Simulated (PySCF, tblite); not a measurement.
# C3H7BO: geometry, infrared bands, NMR shifts and spin-spin couplings

Aim: predict the infrared bands, NMR shifts and spin-spin couplings of C3H7BO (`B1CCCO1`).

Programs: tblite 0.8.0 and PySCF 2.14.0, with density-fitted response routines of our own. Each step states its level of theory. These are calculated values for one molecule in the gas phase, unless marked as measured. Atoms are numbered from 0 throughout.

### 1 The molecule as given

12 atoms, charge 0, multiplicity 1; geometry from: force field or distance geometry start.

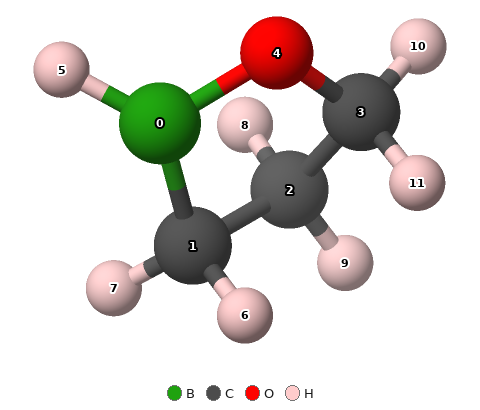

As it starts; boron green, carbon dark grey, oxygen red, hydrogen pink, atoms numbered; sticks join atoms by distance.

### 2 Optimising the geometry with GFN2-xTB

The job: settings as JSON, then the geometry in Å.

```
{"job": {"kind": "relax", "xc": "GFN2-xTB", "basis": "xTB"}, "charge": 0, "multiplicity": 1}
B     -0.576900     1.375600     0.177000
C     -1.041800    -0.129200     0.356500
C      0.065200    -0.811900    -0.454000
C      1.240000    -0.014300     0.084800
O      0.879800     1.304900     0.124000
H     -1.169900     2.194000    -0.471800
H     -0.909700    -0.478200     1.419200
H     -2.039400    -0.335000    -0.006000
H     -0.034000    -0.595300    -1.540500
H      0.113900    -1.885300    -0.233700
H      2.077900    -0.198700    -0.595100
H      1.396000    -0.427200     1.113500
```

Run with:

```console
$ OMP_NUM_THREADS=1 python probes_run.py task.json out
```

The driver reads the jobs from task.json and runs them one after another.

The program printed:

```text
step      E/eV     max force
  0    -416.34784    3.105
  1    -416.61305    1.432
  2    -416.71483    1.201
  3    -416.77689    1.030
  4    -416.88714    0.719
  5    -416.92023    0.543
  6    -416.95976    0.542
  7    -416.98550    0.403
  8    -417.00735    0.417
  9    -417.02352    0.368
 10    -417.04371    0.326
 11    -417.06384    0.369
 12    -417.08315    0.311
 13    -417.09928    0.296
 14    -417.11224    0.303
 15    -417.12303    0.278
 16    -417.13177    0.218
 17    -417.13894    0.225
 18    -417.14624    0.255
 19    -417.15370    0.297
 20    -417.16045    0.251
 21    -417.16626    0.208
 22    -417.17152    0.196
 23    -417.17657    0.216
 24    -417.18117    0.209
 25    -417.18483    0.202
 26    -417.18792    0.161
 27    -417.19084    0.211
 28    -417.19422    0.184
 29    -417.19806    0.173
 30    -417.20152    0.148
 31    -417.20453    0.133
 32    -417.20705    0.126
 33    -417.20919    0.121
 34    -417.21074    0.099
 35    -417.21160    0.062
 36    -417.21200    0.044
 37    -417.21222    0.041
 38    -417.21236    0.028
 39    -417.21250    0.028
 40    -417.21258    0.024
 41    -417.21267    0.031
 42    -417.21275    0.027
 43    -417.21282    0.020
 44    -417.21287    0.019
 45    -417.21290    0.014
 46    -417.21292    0.011
 47    -417.21293    0.011
 48    -417.21295    0.008
```

Along the way: (not every step is listed)

| step | energy from step 0 (eV) | largest force (eV/Å) |
| --- | --- | --- |
| 0 | 0.0000 | 3.1048 |
| 1 | -0.2652 | 1.4320 |
| 2 | -0.3670 | 1.2006 |
| 3 | -0.4290 | 1.0303 |
| 4 | -0.5393 | 0.7193 |
| 5 | -0.5724 | 0.5434 |
| 6 | -0.6119 | 0.5421 |
| 7 | -0.6377 | 0.4028 |
| 8 | -0.6595 | 0.4169 |
| 11 | -0.7160 | 0.3688 |
| 14 | -0.7644 | 0.3033 |
| 17 | -0.7911 | 0.2250 |
| 20 | -0.8126 | 0.2511 |
| 23 | -0.8287 | 0.2156 |
| 26 | -0.8401 | 0.1607 |
| 29 | -0.8502 | 0.1734 |
| 32 | -0.8592 | 0.1257 |
| 35 | -0.8638 | 0.0617 |
| 38 | -0.8645 | 0.0279 |
| 41 | -0.8648 | 0.0308 |
| 43 | -0.8650 | 0.0195 |
| 44 | -0.8650 | 0.0187 |
| 45 | -0.8651 | 0.0139 |
| 46 | -0.8651 | 0.0112 |
| 47 | -0.8651 | 0.0108 |
| 48 | -0.8651 | 0.0076 |

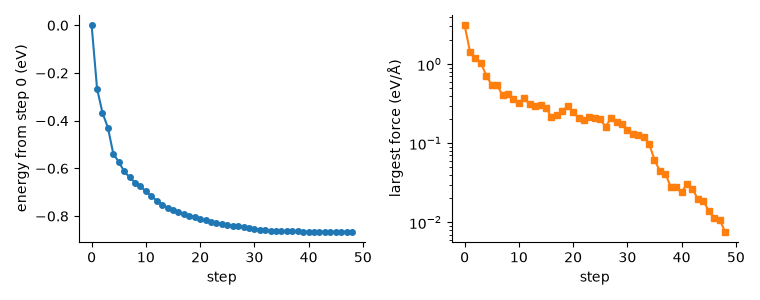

Energy and force, step by step.

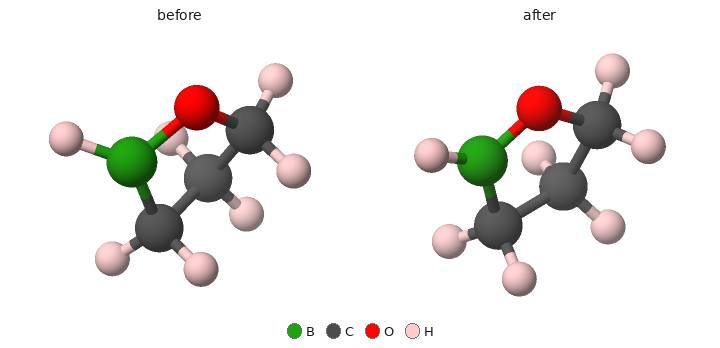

Before and after, at one scale.

Close pairs (by a distance rule), those that changed most:

| bond | before (Å) | after (Å) | change (Å) |
| --- | --- | --- | --- |
| B0–O4 | 1.459 | 1.332 | -0.128 |
| C3–O4 | 1.368 | 1.419 | +0.051 |
| B0–H5 | 1.201 | 1.166 | -0.035 |
| C1–H6 | 1.126 | 1.092 | -0.034 |
| C3–H11 | 1.119 | 1.096 | -0.023 |
| C2–H8 | 1.112 | 1.091 | -0.022 |
| C2–C3 | 1.519 | 1.538 | +0.019 |
| B0–C1 | 1.585 | 1.598 | +0.013 |

The final coordinates are the input of the step that follows.

### 3 Harmonic vibrations with GFN2-xTB

The job: settings as JSON, then the geometry in Å.

```
{"job": {"kind": "ir", "xc": "GFN2-xTB", "basis": "xTB"}, "charge": 0, "multiplicity": 1}
B     -0.525773     1.363056     0.172450
C     -1.133965    -0.114446     0.175865
C      0.077294    -0.929396    -0.311054
C      1.285143    -0.018528    -0.035085
O      0.799207     1.312207     0.047677
H     -1.058546     2.395031     0.279297
H     -1.413268    -0.410783     1.189311
H     -2.009316    -0.277885    -0.449468
H     -0.005819    -1.108546    -1.383818
H      0.181430    -1.890196     0.190168
H      2.041805    -0.062784    -0.823005
H      1.763006    -0.258416     0.921635
```

The program printed:

```text
mode    cm-1     km/mol
  1     131.2      1.59
  2     317.0      2.96
  3     578.4      0.61
  4     664.6      5.59
  5     701.6     13.76
  6     817.8     48.17
  7     842.8      8.50
  8     870.3     33.14
  9     943.4      2.56
 10     965.6      2.18
 11     989.3     11.37
 12    1051.8     63.36
 13    1083.2     62.32
 14    1155.7      6.04
 15    1168.2      1.39
 16    1204.6      0.26
 17    1245.2     39.11
 18    1257.2     88.91
 19    1303.1      1.73
 20    1337.7    115.38
 21    1470.3      0.95
 22    1476.4      3.63
 23    1494.5      1.53
 24    2679.7    150.75
 25    2915.1     38.71
 26    2954.6     36.93
 27    2969.5     14.67
 28    2990.0     71.79
 29    3009.8     42.36
 30    3020.4     43.50
```

Which atoms move in the most intense modes:

| cm⁻¹ | km/mol | atoms |
| --- | --- | --- |
| 818 | 48.2 | H5 14 %, H9 14 %, B0 13 %, C1 12 % |
| 1052 | 63.4 | H5 24 %, O4 16 %, C1 12 %, H9 12 % |
| 1083 | 62.3 | C2 25 %, C3 20 %, C1 14 %, O4 11 % |
| 1257 | 88.9 | B0 24 %, H11 21 %, O4 12 %, C3 11 % |
| 1338 | 115.4 | B0 24 %, H11 23 %, O4 21 %, H10 19 % |
| 2680 | 150.8 | H5 92 % |
| 2990 | 71.8 | H8 77 %, H6 10 % |
| 3020 | 43.5 | H7 85 % |

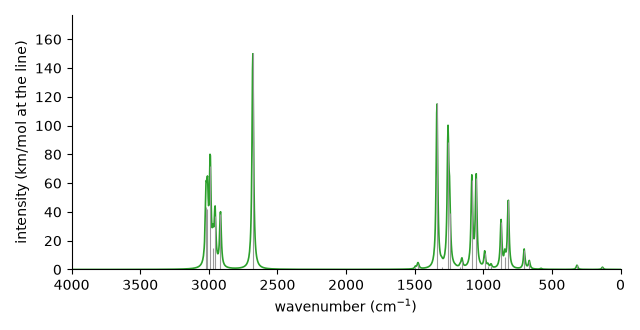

The infrared spectrum from these modes, unscaled. Lines are broadened to a width of 14 cm⁻¹ (Lorentzian).

### 4 Shielding tensors: PBE0/pcSseg-1

Same as in step 3 but for these lines:

```diff
@@ -1,2 +1,2 @@
-{"job": {"kind": "ir", "xc": "GFN2-xTB", "basis": "xTB"}, "charge": 0, "multiplicity": 1}
+{"job": {"kind": "nmr", "xc": "PBE0", "basis": "pcSseg-1"}, "charge": 0, "multiplicity": 1}
 B     -0.525773     1.363056     0.172450
```

Level: GIAO PBE0/pcSseg-1 NMR shielding, non-relativistic, gas phase.

The program printed:

```text
coarse grid: 9776 points
cycle   1  E = -218.2504058392  dE =  6.030e-01  |g| = 5.776e-01  |ddm| = 2.912e+00
cycle   2  E = -218.1726123362  dE =  7.779e-02  |g| = 8.774e-01  |ddm| = 9.807e-01
cycle   3  E = -218.3158254597  dE = -1.432e-01  |g| = 1.006e-01  |ddm| = 6.156e-01
cycle   4  E = -218.3177356699  dE = -1.910e-03  |g| = 3.498e-02  |ddm| = 9.203e-02
cycle   5  E = -218.3180181747  dE = -2.825e-04  |g| = 5.211e-03  |ddm| = 2.952e-02
cycle   6  E = -218.3180240559  dE = -5.881e-06  |g| = 9.803e-04  |ddm| = 5.176e-03
final grid: 93648 points
cycle   7  E = -218.3583660051  dE = -2.678e-05  |g| = 1.123e-02  |ddm| = 2.400e-02
cycle   8  E = -218.3583353248  dE =  3.068e-05  |g| = 1.720e-02  |ddm| = 1.712e-02
cycle   9  E = -218.3583912359  dE = -5.591e-05  |g| = 1.492e-03  |ddm| = 1.028e-02
cycle  10  E = -218.3583917208  dE = -4.849e-07  |g| = 1.847e-04  |ddm| = 1.212e-03
cycle  11  E = -218.3583917276  dE = -6.782e-09  |g| = 2.979e-05  |ddm| = 1.655e-04
cycle  12  E = -218.3583917278  dE = -1.905e-10  |g| = 1.466e-05  |ddm| = 4.212e-05
converged SCF energy = -218.3583917278

GIAO shielding tensors (ppm)
atom      isotropic    diamagn.    paramagn.     s11        s22        s33       span
  0 B       50.360     193.901    -143.542     11.847     45.914     93.318     81.470
  1 C      163.932     252.967     -89.035    148.897    161.407    181.492     32.596
  2 C      160.682     250.321     -89.639    135.766    170.381    175.899     40.133
  3 C      108.891     246.308    -137.417     58.459    105.413    162.802    104.343
  4 O      107.254     391.987    -284.733   -115.611    146.861    290.511    406.122
  5 H       26.391      29.522      -3.131     25.059     25.756     28.359      3.301
  6 H       30.627      31.020      -0.392     25.948     28.641     37.293     11.345
  7 H       30.257      30.818      -0.561     25.623     28.528     36.620     10.997
  8 H       30.002      31.331      -1.329     24.680     28.507     36.819     12.138
  9 H       29.771      31.014      -1.242     25.658     27.703     35.952     10.294
 10 H       27.018      29.178      -2.159     22.696     26.700     31.659      8.963
 11 H       27.240      29.718      -2.478     22.638     26.838     32.244      9.606
```

Run time: 22 s. Hardware: 1 thread of Arm Neoverse N1, shared host; peak memory 0.53 GiB.

The references, computed at this level on geometries of the same kind, shield at (ppm): ¹H TMS 31.72, ¹³C TMS 186.9, ¹⁷O H2O 336.1, ¹¹B BF3·OEt2 100.1. Their shielding less the atom's gives the shift. The references are single molecules in the gas phase, so shifts against H2O, NH3, PH3, H3PO4 or CFCl3 are not on the usual liquid scales and can be off by tens of ppm. Atoms listed in one row are averaged.

| atoms | environment | σ (ppm) | δ (ppm) | δ scaled to CDCl3 |
| --- | --- | --- | --- | --- |
| C3 | sp3 CH2 bonded to O | 108.9 | 78.0 | 74.2 |
| C2 | sp3 CH2 in a ring | 160.7 | 26.2 | 23.7 |
| C1 | sp3 CH2 bonded to B | 163.9 | 23.0 | 20.5 |
| H5 | hydrogen on a boron bonded to C, O, in a 5-membered ring | 26.39 | 5.33 | – |
| H10, H11 | hydrogen on an sp3 CH2 bonded to O | 27.13 | 4.59 | 4.43 |
| H8, H9 | hydrogen on an sp3 CH2 in a ring | 29.89 | 1.83 | 1.83 |
| H6, H7 | hydrogen on an sp3 CH2 bonded to B | 30.44 | 1.27 | 1.31 |
| B0 | boron bonded to C, O, H, in a 5-membered ring | 50.4 | 49.7 | – |
| O4 | oxygen bonded to C, B, in a 5-membered ring | 107.3 | 228.8 | – |

The scaled column applies a straight-line fit of computed shieldings to shifts measured in CDCl3 (root-mean-square error 0.16 ppm for H, 1.9 ppm for C).

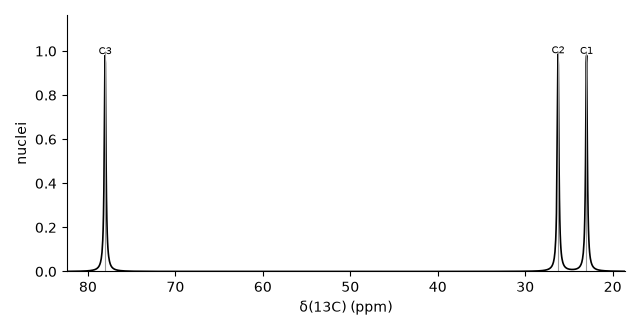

¹³C lines at the computed shifts, without couplings. Lines are broadened to a width of 0.22 ppm (Lorentzian).

Charges from the same density, by scheme (e):

| atoms | Mulliken | IAO | Hirshfeld | ESP fit |
| --- | --- | --- | --- | --- |
| B0 | 0.42 | 0.26 | 0.18 | 0.50 |
| C1 | -0.49 | -0.43 | -0.15 | -0.26 |
| C2 | -0.28 | -0.28 | -0.07 | 0.15 |
| C3 | 0.05 | -0.06 | 0.01 | 0.03 |
| O4 | -0.46 | -0.36 | -0.16 | -0.41 |

Mulliken charges:

| atom | value (e) |
| --- | --- |
| B0 | 0.42 |
| C1 | -0.49 |
| C2 | -0.28 |
| C3 | 0.05 |
| O4 | -0.46 |
| H5 | -0.01 |
| H6 | 0.13 |
| H7 | 0.14 |
| H8 | 0.12 |
| H9 | 0.13 |
| H10 | 0.12 |
| H11 | 0.12 |

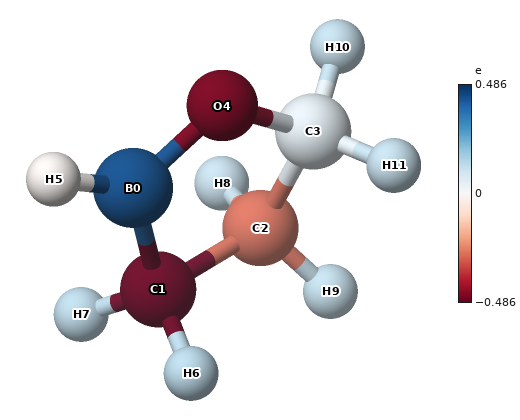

Mulliken charges, as colours on the atoms.

Mayer bond orders: B0–C1 0.94, C1–C2 1.04, C2–C3 1.05, C3–O4 0.87, O4–B0 1.29.

Ring of atoms B0, C1, C2, C3, O4: NICS(0) -3.4, NICS(1) -3.1, NICS(1)zz -5.1 ppm (means of both faces).

Orbitals, density, ELF and potential are computed afterwards from the orbital file.

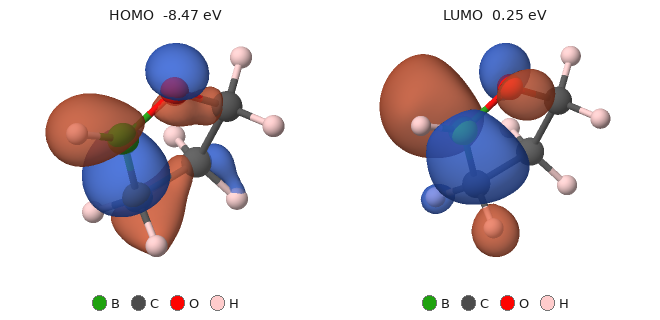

Frontier orbitals at PBE0/pcSseg-1; each surface holds 70 % of the orbital's density, blue and red mark the sign.

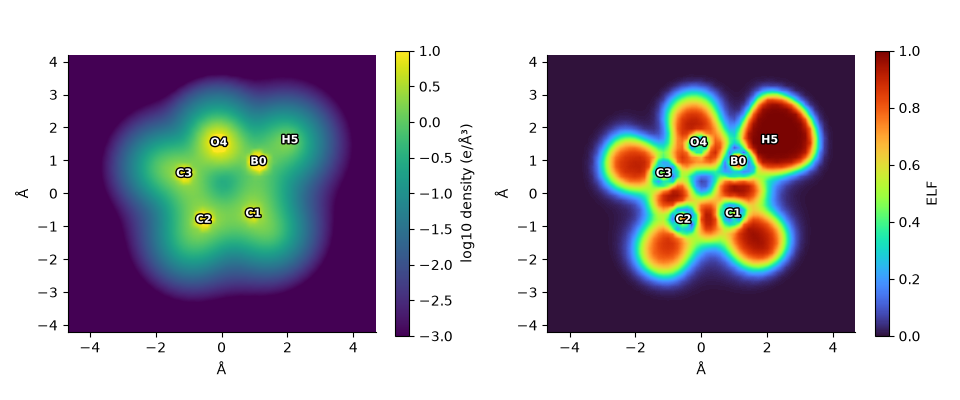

Density (left) and ELF (right) in a plane through or near 6 of the atoms.

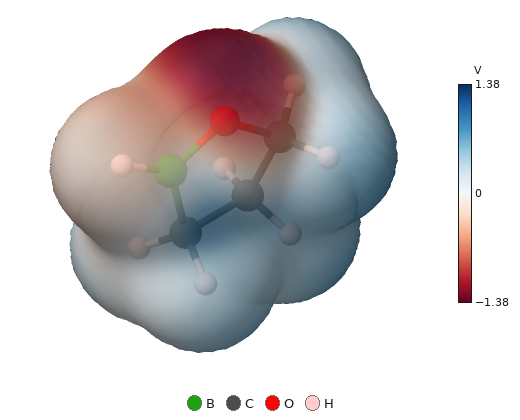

The potential that a unit positive charge feels on the 0.002 e/bohr³ surface, from -1.38 V near O4 to 0.82 V near B0.

[end of part 1 of 2]
